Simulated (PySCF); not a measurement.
# C6H9O2−: runs on many settings, part 2 of 3

PySCF 2.14.0. Atoms count from 0. The steps go on from the part before.

### 4 J couplings: PBE0/6-31G* in water

The job: settings as JSON, then the geometry in Å.

```
{"job": {"kind": "j", "xc": "PBE0", "basis": "6-31G*", "solvent": "water"}, "charge": -1, "multiplicity": 1}
C     -2.462669     0.269339     0.433731
C     -1.722611    -0.535580    -0.629979
C     -0.247227    -0.074705    -0.730312
O      0.053057     0.681564    -1.672896
C      0.575225    -0.566999     0.285623
C      1.943577    -0.310258     0.486385
C      2.637531     0.612460    -0.508741
O      2.604581    -0.793756     1.426260
H     -2.431497     1.329313     0.186984
H     -1.986091     0.132483     1.402531
H     -3.508221    -0.038719     0.511373
H     -1.765637    -1.599781    -0.383253
H     -2.198574    -0.382517    -1.602901
H      0.116312    -1.227232     1.014480
H      2.168985     1.594169    -0.486880
H      2.520934     0.223183    -1.517426
H      3.695326     0.699067    -0.258495
```

With the program's defaults for keys left out, this is: PBE0/6-31G* indirect spin-spin coupling, non-relativistic, IEF-PCM water.

What it wrote:

```text
coarse grid: 14272 points
cycle   1  E = -384.0044899172  dE =  9.615e-01  |g| = 1.099e+00  |ddm| = 3.895e+00
cycle   2  E = -383.6121591172  dE =  3.923e-01  |g| = 1.808e+00  |ddm| = 3.071e+00
cycle   3  E = -384.2325640684  dE = -6.204e-01  |g| = 2.548e-01  |ddm| = 2.186e+00
cycle   4  E = -384.2486554407  dE = -1.609e-02  |g| = 4.545e-02  |ddm| = 3.107e-01
cycle   5  E = -384.2490937404  dE = -4.383e-04  |g| = 1.569e-02  |ddm| = 4.945e-02
cycle   6  E = -384.2491520190  dE = -5.828e-05  |g| = 2.860e-03  |ddm| = 1.598e-02
cycle   7  E = -384.2491536177  dE = -1.599e-06  |g| = 1.075e-03  |ddm| = 3.462e-03
final grid: 138016 points
cycle   8  E = -384.1784112991  dE = -1.925e-05  |g| = 1.281e-02  |ddm| = 2.967e-02
cycle   9  E = -384.1783476099  dE =  6.369e-05  |g| = 2.202e-02  |ddm| = 3.032e-02
cycle  10  E = -384.1784470827  dE = -9.947e-05  |g| = 2.132e-03  |ddm| = 2.029e-02
cycle  11  E = -384.1784480897  dE = -1.007e-06  |g| = 1.687e-04  |ddm| = 1.957e-03
cycle  12  E = -384.1784480957  dE = -6.000e-09  |g| = 7.943e-05  |ddm| = 2.811e-04
cycle  13  E = -384.1784480973  dE = -1.610e-09  |g| = 1.670e-05  |ddm| = 1.015e-04
cycle  14  E = -384.1784480974  dE = -6.253e-11  |g| = 4.580e-06  |ddm| = 2.109e-05
converged SCF energy = -384.1784480974

Indirect spin-spin couplings (Hz)
  i      j    bonds     total        FC       PSO       DSO        SD
  0 C    1 C    1     43.385    43.326    -0.128     0.187         -
  0 C    2 C    2     -3.119    -3.014    -0.164     0.059         -
  0 C    3 O    3     -0.102    -0.102    -0.021     0.022         -
  0 C    4 C    3      1.069     1.059    -0.009     0.019         -
  0 C    5 C    4     -0.413    -0.409     0.017    -0.020         -
  0 C    7 O    5     -0.442    -0.442    -0.018     0.018         -
  0 C    8 H    1    138.772   137.108     0.948     0.715         -
  0 C    9 H    1    139.054   137.415     0.912     0.727         -
  0 C   10 H    1    137.941   136.264     1.010     0.667         -
  0 C   11 H    2     -4.739    -4.754     0.183    -0.168         -
  0 C   12 H    2     -4.186    -4.201     0.181    -0.166         -
  0 C   14 H    6      0.195     0.199     0.032    -0.037         -
  1 C    2 C    1     48.363    49.049    -0.981     0.294         -
  1 C    3 O    2     -3.923    -4.861     0.925     0.013         -
  1 C    4 C    2     11.641    11.773    -0.169     0.037         -
  1 C    5 C    3      4.518     4.414     0.143    -0.039         -
  1 C    6 C    4      0.448     0.458     0.037    -0.047         -
  1 C    8 H    2     -3.345    -3.334     0.108    -0.119         -
  1 C    9 H    2     -3.918    -3.942     0.136    -0.112         -
  1 C   10 H    2     -3.772    -3.765     0.165    -0.172         -
  1 C   11 H    1    142.629   140.871     0.796     0.962         -
  1 C   12 H    1    146.432   144.725     0.739     0.968         -
  1 C   13 H    3      2.057     1.976    -0.166     0.247         -
  2 C    3 O    1     10.736    -1.215    12.079    -0.129         -
  2 C    4 C    1     85.195    89.640    -4.773     0.329         -
  2 C    5 C    2      2.769     2.446     0.278     0.045         -
  2 C    6 C    3     -0.664    -0.601    -0.094     0.031         -
  2 C    7 O    3     -2.441    -1.580    -0.900     0.039         -
  2 C    8 H    3      1.857     1.760    -0.121     0.218         -
  2 C    9 H    3      1.829     1.794    -0.183     0.218         -
  2 C   10 H    3      7.785     7.897     0.190    -0.302         -
  2 C   11 H    2     -2.827    -2.682    -0.272     0.128         -
  2 C   12 H    2     -5.474    -5.320    -0.253     0.099         -
  2 C   13 H    2      2.247     3.322    -1.060    -0.014         -
  3 O    4 C    2     -0.264    -2.978     2.686     0.028         -
  3 O    5 C    3     -0.082     0.122    -0.196    -0.008         -
  3 O    6 C    4     -1.897    -1.866    -0.003    -0.028         -
  3 O    9 H    4      0.171     0.091    -0.058     0.138         -
  3 O   11 H    3     -1.185    -1.652     0.220     0.247         -
  3 O   12 H    3     -1.038    -1.286     0.296    -0.049         -
  3 O   13 H    3     -0.506    -1.854     1.041     0.307         -
  3 O   14 H    5     -0.728    -0.791     0.255    -0.192         -
  3 O   15 H    5     -0.709    -0.775     0.282    -0.216         -
  3 O   16 H    5     -1.222    -1.283    -0.074     0.136         -
  4 C    5 C    1     83.746    88.025    -4.599     0.320         -
  4 C    6 C    2     11.023    11.124    -0.114     0.013         -
  4 C    7 O    2     -1.720    -3.980     2.234     0.025         -
  4 C   11 H    3      1.032     0.998    -0.164     0.198         -
  4 C   12 H    3      2.391     2.546     0.220    -0.375         -
  4 C   13 H    1    145.840   143.529     1.062     1.249         -
  4 C   14 H    3      0.276     0.339    -0.112     0.049         -
  4 C   15 H    3      0.148     0.214    -0.133     0.067         -
  4 C   16 H    3      1.563     1.723     0.255    -0.415         -
  5 C    6 C    1     47.628    48.562    -1.204     0.269         -
  5 C    7 O    1     10.689    -1.759    12.564    -0.116         -
  5 C   12 H    4      1.234     1.323     0.164    -0.253         -
  5 C   13 H    2     -1.791    -0.830    -0.909    -0.052         -
  5 C   14 H    2     -4.419    -4.353    -0.182     0.116         -
  5 C   15 H    2     -4.346    -4.255    -0.207     0.115         -
  5 C   16 H    2     -5.911    -5.621    -0.301     0.011         -
  6 C    7 O    2     -3.157    -4.332     1.147     0.027         -
  6 C   13 H    3      4.125     4.304     0.266    -0.445         -
  6 C   14 H    1    140.630   138.870     0.921     0.839         -
  6 C   15 H    1    141.100   139.367     0.891     0.842         -
  6 C   16 H    1    138.745   136.974     0.985     0.785         -
  7 O   11 H    5     -0.192    -0.203    -0.058     0.070         -
  7 O   13 H    3     -0.037    -0.829     0.792    -0.001         -
  7 O   14 H    3     -1.350    -1.738     0.167     0.222         -
  7 O   15 H    3     -1.446    -1.865     0.187     0.232         -
  7 O   16 H    3     -1.184    -1.613     0.441    -0.013         -
  8 H    9 H    2    -16.404   -15.335     1.257    -2.325         -
  8 H   10 H    2    -16.002   -14.866     1.390    -2.525         -
  8 H   11 H    3     13.227    14.361     1.602    -2.735         -
  8 H   12 H    3      3.486     3.757     0.046    -0.317         -
  8 H   13 H    5     -0.296     0.011     0.342    -0.649         -
  8 H   15 H    7     -0.177    -0.004     0.327    -0.501         -
  8 H   16 H    7     -0.241     0.002     0.377    -0.620         -
  9 H   10 H    2    -16.058   -14.939     1.387    -2.506         -
  9 H   11 H    3      3.236     3.500     0.075    -0.339         -
  9 H   12 H    3     12.601    13.737     1.580    -2.716         -
  9 H   13 H    5      0.666    -0.141    -1.339     2.146         -
  9 H   15 H    7     -0.208     0.027     0.407    -0.642         -
  9 H   16 H    7     -0.239    -0.002     0.383    -0.620         -
 10 H   11 H    3      3.577     3.906     0.102    -0.431         -
 10 H   12 H    3      2.827     3.177     0.105    -0.456         -
 10 H   13 H    5     -0.379    -0.171     0.284    -0.492         -
 10 H   15 H    7     -0.295     0.004     0.522    -0.821         -
 10 H   16 H    7     -0.346    -0.016     0.527    -0.857         -
 11 H   12 H    2    -14.027   -13.195     1.151    -1.983         -
 11 H   13 H    4      0.554    -0.105    -1.301     1.961         -
 11 H   14 H    6     -0.389    -0.039     0.579    -0.929         -
 11 H   16 H    6     -0.394    -0.022     0.591    -0.963         -
 12 H   13 H    4      0.451     1.038     0.866    -1.454         -
 12 H   14 H    6     -0.215     0.037     0.466    -0.718         -
 12 H   15 H    6     -0.212    -0.036     0.340    -0.516         -
 12 H   16 H    6     -0.399    -0.012     0.629    -1.017         -
 13 H   14 H    4     -1.319    -0.662     0.849    -1.506         -
 13 H   15 H    4     -1.225    -0.560     0.852    -1.517         -
 13 H   16 H    4      1.163     1.880     1.059    -1.776         -
 14 H   15 H    2    -20.625   -19.866     1.139    -1.898         -
 14 H   16 H    2    -14.624   -13.584     1.309    -2.349         -
 15 H   16 H    2    -14.217   -13.163     1.307    -2.360         -
```

Run time: 43 s. Hardware: 1 thread of Arm Neoverse N1, shared host; peak memory 0.86 GiB.

The basis is not made for couplings: without tight functions at the nuclei these values are rough.

Couplings of 1 Hz or more, nine at most for each number of bonds, with means over like pairs (isotopes 13C, 1H, 17O):

```
   pair  bonds  J (Hz)  Fermi contact (Hz)  dihedral (°)
 C4–H13      1   145.8               143.5             –
 C1–H11      1   144.5               142.8             –
 C6–H14      1   140.2               138.4             –
  C0–H8      1   138.6               136.9             –
  C2–C4      1    85.2                89.6             –
  C4–C5      1    83.7                88.0             –
  C1–C2      1    48.4                49.0             –
  C5–C6      1    47.6                48.6             –
  C0–C1      1    43.4                43.3             –
H14–H15      2   -16.5               -15.5             –
  H8–H9      2   -16.2               -15.0             –
H11–H12      2   -14.0               -13.2             –
  C1–C4      2    11.6                11.8             –
  C4–C6      2    11.0                11.1             –
 C5–H14      2    -4.9                -4.7             –
 C0–H11      2    -4.5                -4.5             –
 C2–H11      2    -4.2                -4.0             –
  C1–O3      2    -3.9                -4.9             –
 H8–H11      3     6.5                 7.1             –
  C1–C5      3     4.5                 4.4          -179
 C6–H13      3     4.1                 4.3          -180
  C2–H8      3     3.8                 3.8             –
  C2–O7      3    -2.4                -1.6           180
 C1–H13      3     2.1                 2.0             1
 C4–H11      3     1.7                 1.8             –
 O7–H14      3    -1.3                -1.7             –
 O3–H11      3    -1.1                -1.5             –
  O3–C6      4    -1.9                -1.9             –
```

The spin-dipole term was not solved, so all couplings lack that part.

The response was solved for the nuclei of C, H alone, so couplings that need other nuclei can be missing.

Quadrupole couplings from the field gradients of the same density:

```
atom  isotope  eQq/h (MHz)     η
  O7      17O        9.410  0.25
  O3      17O        9.159  0.31
```

Joined with the shifts from before (PBE0/pcSseg-1, unscaled), the couplings predict the line list below for 400 MHz.

1H NMR δ 4.59 (s, 1H), 1.96 (s, 3H), 1.64 (q, J = 6.5 Hz, 2H), 1.11 (t, J = 6.5 Hz, 3H). The letters are first-order; like nuclei with unlike couplings give more lines.

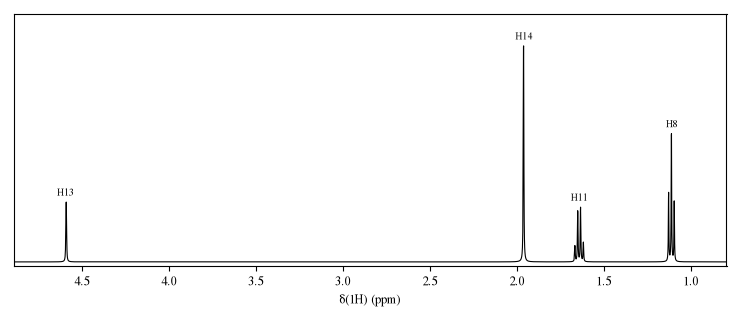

Simulated proton spectrum at 400 MHz, by exact diagonalisation of each spin system; lines 1.2 Hz wide, exchangeable protons uncoupled.

### 5 NMR shieldings: HSE06/pcSseg-1

The job, as its differences from that of step 4:

```diff
@@ -1,2 +1,2 @@
-{"job": {"kind": "j", "xc": "PBE0", "basis": "6-31G*", "solvent": "water"}, "charge": -1, "multiplicity": 1}
+{"job": {"kind": "nmr", "xc": "HSE06", "basis": "pcSseg-1", "pop": false, "gauge": [2, 0, 0], "scf": {"aux": "sto-3g", "max_cycle": 95}}, "charge": -1, "multiplicity": 1}
 C     -2.462669     0.269339     0.433731
```

Method: common gauge origin HSE06/pcSseg-1 NMR shielding, non-relativistic, gas phase.

What it wrote:

```text
final grid: 138016 points
cycle   1  E = -389.1356156553  dE =  5.575e-01  |g| = 8.067e-01  |ddm| = 3.868e+00
cycle   2  E = -388.8397539438  dE =  2.959e-01  |g| = 1.460e+00  |ddm| = 2.638e+00
cycle   3  E = -389.2888224778  dE = -4.491e-01  |g| = 1.764e-01  |ddm| = 2.185e+00
cycle   4  E = -389.2953305821  dE = -6.508e-03  |g| = 9.333e-02  |ddm| = 3.055e-01
cycle   5  E = -389.2975531756  dE = -2.223e-03  |g| = 2.075e-02  |ddm| = 1.277e-01
cycle   6  E = -389.2976314638  dE = -7.829e-05  |g| = 1.167e-02  |ddm| = 3.530e-02
cycle   7  E = -389.2976611503  dE = -2.969e-05  |g| = 4.341e-03  |ddm| = 1.861e-02
cycle   8  E = -389.2976659401  dE = -4.790e-06  |g| = 4.035e-04  |ddm| = 5.361e-03
cycle   9  E = -389.2976659781  dE = -3.804e-08  |g| = 9.262e-05  |ddm| = 5.797e-04
cycle  10  E = -389.2976659798  dE = -1.678e-09  |g| = 4.789e-05  |ddm| = 1.398e-04
cycle  11  E = -389.2976659802  dE = -4.302e-10  |g| = 2.549e-05  |ddm| = 6.990e-05
converged SCF energy = -389.2976659802

GIAO shielding tensors (ppm)
atom      isotropic    diamagn.    paramagn.     s11        s22        s33       span
  0 C      161.685     267.003    -105.318    146.590    153.515    184.950     38.360
  1 C      168.865     324.632    -155.766    148.706    157.573    200.316     51.610
  2 C      115.275     483.592    -368.317     38.286    117.771    189.767    151.482
  3 O       -6.666     487.112    -493.778   -336.497    -52.358    368.856    705.352
  4 C      166.557     473.816    -307.259    118.720    174.859    206.093     87.373
  5 C      119.197     507.847    -388.650     56.211     97.860    203.519    147.308
  6 C      188.194     412.070    -223.876    181.267    185.604    197.710     16.443
  7 O      -27.475     461.578    -489.053   -355.312    -95.994    368.882    724.194
  8 H       32.197      13.832      18.365      0.025     22.934     73.631     73.607
  9 H       48.986     120.690     -71.703     12.812     51.986     82.161     69.349
 10 H       -8.177    -239.067     230.890    -39.023    -32.814     47.305     86.327
 11 H       32.414      14.774      17.640      0.818     22.500     73.925     73.106
 12 H       15.110     -99.554     114.664    -18.584      1.926     61.989     80.573
 13 H       42.221      72.784     -30.563     13.540     44.251     68.873     55.333
 14 H       51.495     112.670     -61.175     38.642     49.571     66.273     27.631
 15 H       52.291     118.615     -66.324     40.051     50.651     66.171     26.120
 16 H       45.160      69.402     -24.241     38.489     43.934     53.057     14.568
```

Wall time 25 s (1 thread of Arm Neoverse N1, shared host); peak memory 0.51 GiB.

It converged, yet the result is unsound: the fitting basis sto-3g is not made for Coulomb and exchange fitting here; a common gauge origin replaces GIAOs, so the shieldings depend on where the origin lies. Its shieldings differ from those of step 2 (PBE0/pcSseg-1) by up to 124 ppm (C5).

(Part 2 of 3 ends here.)
